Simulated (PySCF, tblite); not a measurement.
# Ge₃H₅O₃+, a cluster model of a defect (germania 3-ring): infrared bands, NMR shifts, spin-spin couplings and electronic excitations, part 2 of 2

tblite 0.8.0 and PySCF 2.14.0. Atoms count from 0, parts from 1. The steps go on from the part before.

### Step 7. Ultraviolet spectrum: PBE/aug-pcseg-1 in cyclohexane

The job: settings as JSON, then the geometry in Å.

```
{"job": {"kind": "uv", "xc": "PBE", "basis": "aug-pcseg-1", "nstates": 10, "ntriplets": 0, "tda": false, "solvent": "cyclohexane", "scf": {"aux": "def2-universal-jkfit"}}, "charge": 1, "multiplicity": 1}
O      1.473013    -0.906320    -0.284741
Ge     1.582987     0.927065     0.257358
O     -0.101959     1.364990     0.405843
Ge    -1.704097     0.690426     0.222481
O     -1.321498    -1.106286    -0.313783
Ge     0.138921    -1.850850    -0.549066
H      2.198800     0.819339     1.623450
H      2.169906     1.585560    -0.958799
H     -2.326555     0.493624     1.575272
H     -2.352810     1.260142    -1.006845
H      0.243292    -3.277692    -0.971171
```

Method: TDDFT PBE/aug-pcseg-1, vertical, IEF-PCM cyclohexane (non-equilibrium linear response), core orbitals frozen in the response.

What it wrote:

```text
final grid: 99600 points
cycle   1  E = -6457.2382008663  dE = -6.157e-01  |g| = 1.460e+00  |ddm| = 5.975e+00
cycle   2  E = -6454.4436572560  dE =  2.795e+00  |g| = 3.746e+00  |ddm| = 6.657e+00
cycle   3  E = -6457.6134748509  dE = -3.170e+00  |g| = 3.834e-01  |ddm| = 5.326e+00
cycle   4  E = -6457.6331011417  dE = -1.963e-02  |g| = 3.217e-01  |ddm| = 1.355e+00
cycle   5  E = -6457.6481285382  dE = -1.503e-02  |g| = 1.652e-01  |ddm| = 5.510e-01
cycle   6  E = -6457.6538896572  dE = -5.761e-03  |g| = 1.374e-02  |ddm| = 2.537e-01
cycle   7  E = -6457.6539302281  dE = -4.057e-05  |g| = 3.361e-03  |ddm| = 2.629e-02
cycle   8  E = -6457.6539317671  dE = -1.539e-06  |g| = 2.313e-03  |ddm| = 7.900e-03
cycle   9  E = -6457.6539327836  dE = -1.016e-06  |g| = 6.037e-04  |ddm| = 3.121e-03
cycle  10  E = -6457.6539328520  dE = -6.840e-08  |g| = 2.041e-04  |ddm| = 1.320e-03
cycle  11  E = -6457.6539328643  dE = -1.231e-08  |g| = 2.091e-05  |ddm| = 5.419e-04
cycle  12  E = -6457.6539328644  dE = -1.228e-10  |g| = 2.089e-06  |ddm| = 7.222e-05
converged SCF energy = -6457.6539328644

Static polarisability (au): isotropic 94.124, principal 77.482 102.095 102.794

Singlet excitations
state   eV       nm        f      main configurations
  1   4.2103    294.5   0.00761   H->L 1.00
  2   4.8877    253.7   0.00043   H->L+1 0.99
  3   4.9305    251.5   0.00042   H-1->L 0.99
  4   5.4276    228.4   0.00000   H-3->L 1.00
  5   5.5308    224.2   0.03811   H-2->L 0.87
  6   5.7547    215.4   0.04299   H-1->L+1 0.98
  7   5.8053    213.6   0.00000   H->L+2 0.72, H-2->L+1 0.28
  8   5.8301    212.7   0.00000   H-2->L+1 0.72, H->L+2 0.28
  9   6.2245    199.2   0.03204   H-3->L+1 0.85
 10   6.3145    196.3   0.02548   H->L+3 0.95
```

Run time: 53 s. Hardware: 1 thread of Arm Neoverse N1, shared host; peak memory 0.8 GiB.

In short: HOMO -9.46 eV, LUMO -5.27 eV; lowest singlet 4.21 eV.

### Step 8. TDDFT and polarisability: KT2/STO-3G

Same as in step 7 but for these lines:

```diff
@@ -1,2 +1,2 @@
-{"job": {"kind": "uv", "xc": "PBE", "basis": "aug-pcseg-1", "nstates": 10, "ntriplets": 0, "tda": false, "solvent": "cyclohexane", "scf": {"aux": "def2-universal-jkfit"}}, "charge": 1, "multiplicity": 1}
+{"job": {"kind": "uv", "xc": "KT2", "basis": "STO-3G", "nstates": 3, "ntriplets": 4, "tda": false, "grid": 0, "scf": {"conv": 1e-15, "max_cycle": 80}}, "charge": 1, "multiplicity": 1}
 O      1.473013    -0.906320    -0.284741
```

Method: TDDFT KT2/STO-3G, vertical, gas phase, core orbitals frozen in the response.

What it wrote:

```text
final grid: 13704 points
cycle   1  E = -6413.4764098176  dE = -5.726e+00  |g| = 1.108e+00  |ddm| = 4.160e+00
cycle   2  E = -6409.4253491806  dE =  4.051e+00  |g| = 3.418e+00  |ddm| = 7.143e+00
cycle   3  E = -6413.6981424662  dE = -4.273e+00  |g| = 9.387e-01  |ddm| = 6.100e+00
cycle   4  E = -6413.9514892782  dE = -2.533e-01  |g| = 4.518e-01  |ddm| = 1.980e+00
cycle   5  E = -6414.0098597522  dE = -5.837e-02  |g| = 1.264e-01  |ddm| = 7.280e-01
cycle   6  E = -6414.0162106538  dE = -6.351e-03  |g| = 3.909e-02  |ddm| = 2.475e-01
cycle   7  E = -6414.0149830210  dE =  1.228e-03  |g| = 7.475e-02  |ddm| = 1.437e-01
cycle   8  E = -6414.0167179676  dE = -1.735e-03  |g| = 6.212e-03  |ddm| = 1.013e-01
cycle   9  E = -6414.0167337437  dE = -1.578e-05  |g| = 8.703e-04  |ddm| = 1.220e-02
cycle  10  E = -6414.0167340845  dE = -3.408e-07  |g| = 1.704e-04  |ddm| = 1.837e-03
cycle  11  E = -6414.0167340978  dE = -1.326e-08  |g| = 2.645e-05  |ddm| = 4.058e-04
cycle  12  E = -6414.0167340982  dE = -4.084e-10  |g| = 1.796e-06  |ddm| = 7.945e-05
cycle  13  E = -6414.0167340982  dE = -5.457e-12  |g| = 4.213e-07  |ddm| = 4.973e-06
cycle  14  E = -6414.0167340982  dE =  6.366e-12  |g| = 6.425e-07  |ddm| = 1.767e-06
cycle  15  E = -6414.0167340982  dE =  2.819e-11  |g| = 1.886e-08  |ddm| = 1.042e-06
cycle  16  E = -6414.0167340982  dE =  0.000e+00  |g| = 2.065e-08  |ddm| = 6.126e-08
converged SCF energy = -6414.0167340982

Static polarisability (au): isotropic 50.792, principal 31.786 59.612 60.978

Singlet excitations
state   eV       nm        f      main configurations
  1   3.0241    410.0   0.00148   H->L 1.00
  2   3.6174    342.7   0.00001   H-1->L 1.00
  3   4.2467    292.0   0.00000   H-2->L 1.00

Triplet excitations (Tamm-Dancoff, eV): 3.0011 3.4636 3.5312 3.8000
```

Run time: 17 s. Hardware: 1 thread of Arm Neoverse N1, shared host; peak memory 0.42 GiB.

A normal end doesn't make this result sound: grid level 0 is too coarse; the basis STO-3G is minimal.

### Step 9. Run by run: electronic excitations

Excitations and ground-state properties, with basis size and wall time:

| run | lowest singlet (eV) | brightest (eV) | f | gap (eV) | α (Å³) | functions | time |
| --- | --- | --- | --- | --- | --- | --- | --- |
| B3LYP/def2-SVP | 5.21 | 6.07 | 0.028 | 5.97 | 10.71 | 163 | 41 s |
| PBE/aug-pcseg-1 in cyclohexane | 4.21 | 5.75 | 0.043 | 4.19 | 13.95 | 222 | 53 s |

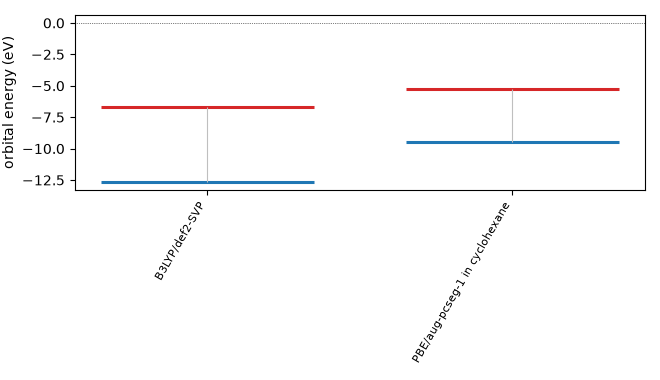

HOMO (blue) and LUMO (red) run by run.

### Step 10. What came out

The summary covers parts 1 to 2.

```
                                                                  quantity                                              value
                                 strongest single infrared mode (GFN2-xTB)                                          1993 cm⁻¹
    ¹H shifts against TMS (PBE0/pcSseg-1, means over atoms taken as alike)                                     7.72, 6.71 ppm
   ¹⁷O shifts against H2O (PBE0/pcSseg-1, means over atoms taken as alike)                                    210.2, 87.1 ppm
⁷³Ge shifts against GeMe4 (PBE0/pcSseg-1, means over atoms taken as alike)                                        153, 21 ppm
                      largest coupling of the table (B3LYP/pcSseg-1+pcJ-1)                             ²J(H,H) H6–H7, 79.6 Hz
                                           lowest singlet (B3LYP/def2-SVP)                        5.21 eV (238 nm), f = 0.007
                                  brightest single state of those computed                        state 5, 6.07 eV, f = 0.028
                                                            lowest triplet                                            5.12 eV
                                               range of the lowest singlet                                    4.21 to 5.21 eV
                                                                      runs  7, of which 0 failed and 1 ended on unsound input
```

**Reading.** No mode is imaginary at GFN2-xTB; the softest lies at 81 cm⁻¹. At PBE0/pcSseg-1: Shielding is most anisotropic at Ge1, Ge3 (span 263 ppm, paramagnetic term -1446 ppm). At PBE0/pcSseg-1, counted by nearest atom on the grid, the HOMO lies on O2 54 %; 4 H atoms about 10 % each, the LUMO on Ge5 55 %; H10 18 %. In the run at B3LYP/pcSseg-1+pcJ-1, the largest coupling of the table is H6–H7 (mean over like pairs), 79.6 Hz, of which the Fermi-contact term gives 85.2 Hz. The lowest singlet, at 5.21 eV, is HOMO→LUMO 1.00 and is weak; of the 6 states computed, the strongest absorption comes from state 5 at 6.07 eV. The lowest triplet lies 0.09 eV below the lowest singlet (triplets in Tamm-Dancoff, singlets in full TDDFT). The lowest singlet runs from 4.21 eV (PBE/aug-pcseg-1 in cyclohexane) to 5.21 eV (B3LYP/def2-SVP), while the orbital gap spans 4.19 to 5.97 eV. The lowest state need not be the same one in every run. The runs solved for a few states only, so the brightest column depends on that window. Spin-orbit coupling is left out, which matters for shieldings and couplings at and beside the heavy atoms. A capped cluster stands for the solid here, so long-range fields and strain are missing, and bands or shifts of the capping hydrogens have no counterpart in it.
